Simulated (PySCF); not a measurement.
## NMR shielding calculation, with input and output: C₆H₁₂

System: C₆H₁₂.
Method: GIAO PBE0/pcSseg-1 NMR shielding, non-relativistic, gas phase (PySCF 2.14.0).

The geometry comes from this level: PBE0-D3(BJ)/def2-SVP. Figures and captions count atoms from 1; the log counts them from 0 in places.

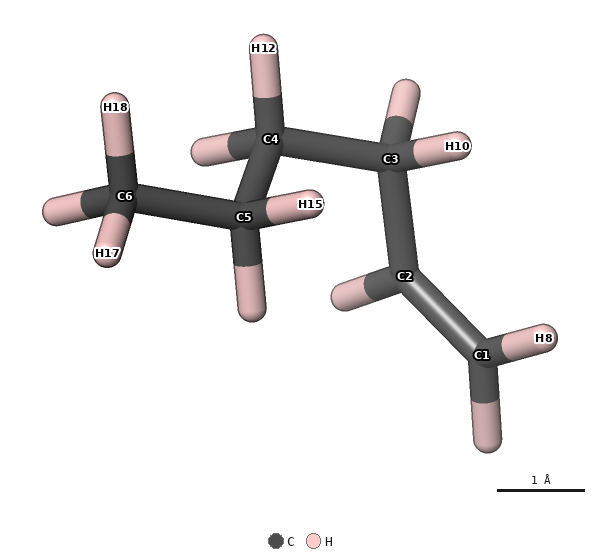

Fig. 1: The input geometry (stick view, seen at a tilt; atoms are numbered from 1 in the order of the input). Bond lengths as drawn: C–C 1.33 to 1.53 Å and C–H 1.09 to 1.11 Å.

Input file:
```
{"job": {"xc": "PBE0", "basis": "pcSseg-1", "kind": "nmr", "pop": true}, "charge": 0, "multiplicity": 1}
C     -2.679570     0.714422    -0.388711
C     -1.811046    -0.266127    -0.640684
C     -1.017237    -1.013097     0.384777
C      0.495605    -0.882179     0.194353
C      1.020556     0.534031     0.385423
C      2.524397     0.647836     0.194644
H     -3.225049     1.217279    -1.191730
H     -2.879969     1.048750     0.635155
H     -1.638701    -0.563191    -1.684678
H     -1.298521    -0.668100     1.394255
H     -1.286847    -2.083142     0.332892
H      1.005357    -1.560551     0.900353
H      0.768363    -1.240313    -0.815134
H      0.501164     1.210956    -0.314042
H      0.744968     0.885264     1.395761
H      2.822993     0.335532    -0.819224
H      2.875269     1.680770     0.339961
H      3.069509     0.008179     0.907643
```

The first line tells a small driver script what to run in PySCF; the rest is the geometry in Å.

Command:
```bash
OMP_NUM_THREADS=1 python <driver script> task.json out
```

The program's output:
```
coarse grid: 13960 points
cycle   1  E = -235.4314054334  dE =  3.377e-01  |g| = 4.078e-01  |ddm| = 3.493e+00
cycle   2  E = -235.4261420278  dE =  5.263e-03  |g| = 4.441e-01  |ddm| = 7.487e-01
cycle   3  E = -235.4789740313  dE = -5.283e-02  |g| = 2.876e-02  |ddm| = 3.948e-01
cycle   4  E = -235.4790655578  dE = -9.153e-05  |g| = 2.053e-02  |ddm| = 4.128e-02
cycle   5  E = -235.4791634502  dE = -9.789e-05  |g| = 6.180e-03  |ddm| = 1.927e-02
cycle   6  E = -235.4791724559  dE = -9.006e-06  |g| = 1.925e-03  |ddm| = 5.976e-03
final grid: 131712 points
cycle   7  E = -235.5170572402  dE = -3.510e-05  |g| = 8.739e-03  |ddm| = 2.674e-02
cycle   8  E = -235.5170507323  dE =  6.508e-06  |g| = 1.015e-02  |ddm| = 1.529e-02
cycle   9  E = -235.5170773490  dE = -2.662e-05  |g| = 7.695e-04  |ddm| = 8.202e-03
cycle  10  E = -235.5170774817  dE = -1.327e-07  |g| = 2.802e-04  |ddm| = 8.081e-04
cycle  11  E = -235.5170775004  dE = -1.865e-08  |g| = 8.270e-05  |ddm| = 2.756e-04
cycle  12  E = -235.5170775021  dE = -1.668e-09  |g| = 1.872e-05  |ddm| = 7.754e-05
cycle  13  E = -235.5170775022  dE = -8.538e-11  |g| = 2.206e-06  |ddm| = 1.856e-05
```

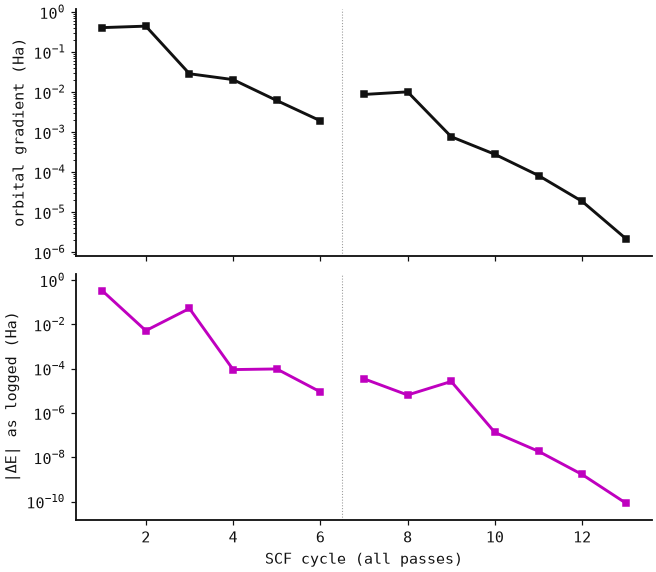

Fig. 2: Convergence of the self-consistent field: orbital gradient and size of the energy change against the SCF cycle. The dotted line marks the change from a coarse to the final integration grid. The first 6 cycles use a coarse grid, the final grid takes over at cycle 7, and the field converges after 13 cycles in all.

```
converged SCF energy = -235.5170775022

GIAO shielding tensors (ppm)
atom      isotropic    diamagn.    paramagn.     s11        s22        s33       span
  0 C       60.586     253.996    -193.410    -54.825     83.533    153.051    207.876
  1 C       35.406     256.826    -221.421    -86.200     41.573    150.844    237.044
  2 C      145.828     246.804    -100.976    133.984    145.492    158.009     24.025
  3 C      151.184     249.718     -98.534    139.475    148.413    165.664     26.189
  4 C      159.868     248.562     -88.694    147.243    163.342    169.020     21.778
  5 C      167.995     245.043     -77.048    157.197    160.815    185.972     28.775
  6 H       25.985      28.704      -2.719     22.814     25.112     30.030      7.216
  7 H       25.933      30.992      -5.059     22.308     25.506     29.985      7.677
  8 H       25.397      31.623      -6.226     22.795     25.257     28.139      5.344
  9 H       29.471      32.174      -2.704     26.172     28.701     33.539      7.367
 10 H       28.852      29.727      -0.875     24.399     27.450     34.706     10.307
 11 H       30.003      32.273      -2.270     25.555     29.491     34.964      9.409
 12 H       30.175      32.996      -2.820     26.047     29.864     34.616      8.569
 13 H       29.870      33.040      -3.169     24.262     30.914     34.434     10.171
 14 H       30.452      32.564      -2.111     25.420     30.441     35.496     10.076
 15 H       30.483      29.172       1.311     26.323     28.636     36.490     10.168
 16 H       30.085      27.905       2.180     25.519     27.436     37.299     11.780
 17 H       30.392      28.583       1.808     26.357     28.396     36.422     10.065
```

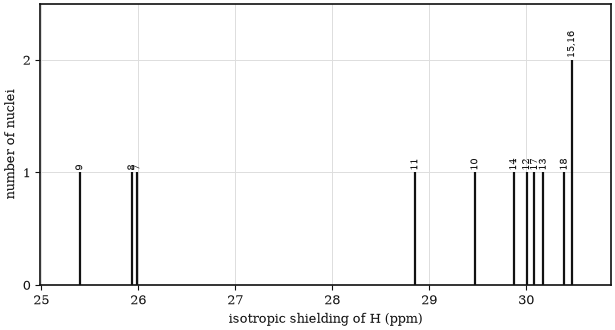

Fig. 3: Isotropic shieldings of the hydrogen nuclei in this fixed geometry, labelled by atom number; shielding grows to the right, so chemical shift grows to the left. The least shielded is H9 (25.4 ppm), the most shielded H16 (30.5 ppm).

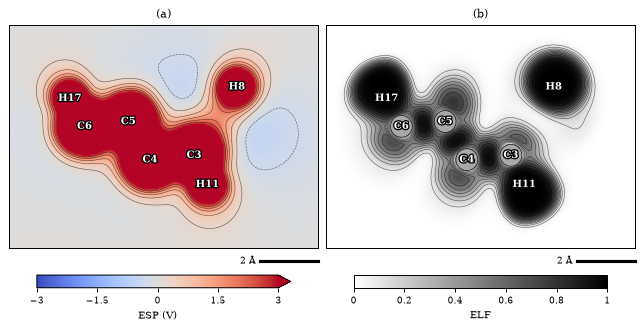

Fig. 4: (a) molecular electrostatic potential; (b) ELF on the plane of atoms C4, C3 and H11. Grey discs, where drawn, cover atomic cores. Atoms in the plane: C and H. C–H (1.10 Å): the ELF climbs to about 1 towards the hydrogen, as it does in any bond to H (a covalent bond by its length). C–C (1.52 Å): the ELF peaks at about 0.95 between the atoms, which marks localised, shared-pair bonding.

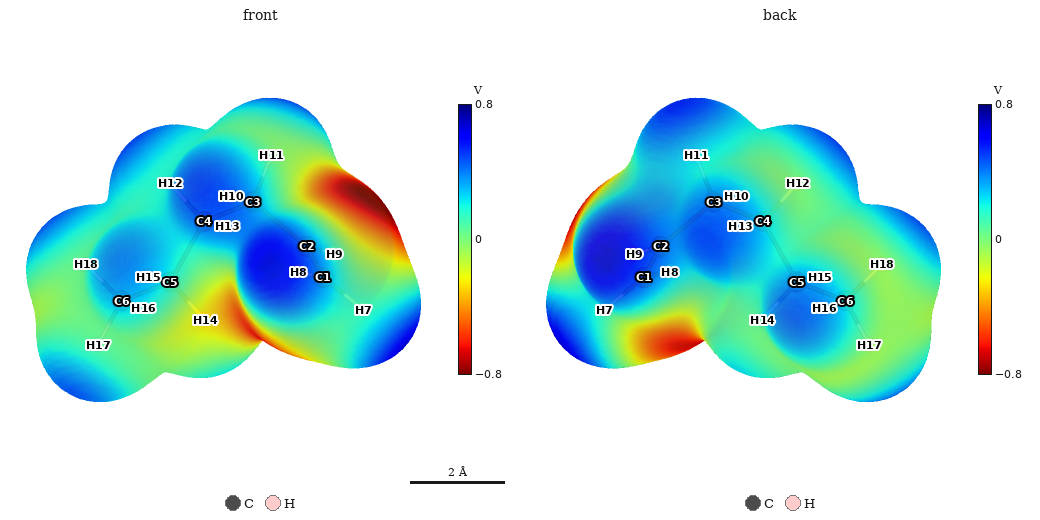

Fig. 5: The electrostatic potential painted on the density surface at 0.002 e/bohr³, seen at a tilt and from behind; the colour scale runs from red (negative) to blue (positive). Its dipole moment is 0.32 D.

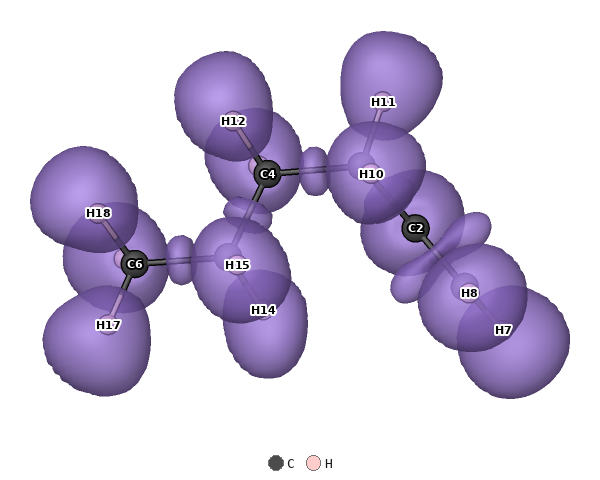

Fig. 6: Isosurface of the electron localisation function at 0.85 (purple), seen at a tilt. Only the valence region is drawn (cores and ρ < 0.01 e/Å³ removed). Along the contacts the grid gives the following. C–C (1.33 Å): the ELF peaks at about 0.90 between the atoms; a multiple bond by its length, whose ELF region spreads away from the axis. C–H (1.09 Å): the ELF climbs to about 1 towards the hydrogen (a covalent bond by its length).

Key numbers:

```csv
quantity,value
outcome,converged
total energy,−235.517078 hartree
HOMO,−7.33 eV
LUMO,0.40 eV
dipole moment,0.32 D
"isotropic shielding, C",35.4 to 168.0 ppm
"isotropic shielding, H",25.4 to 30.5 ppm
hardware,"1 CPU thread, shared host"
wall time,18 s
peak memory,0.87 GiB
```

Hardware used: one thread of Arm Neoverse V2. The machine was shared with other jobs.
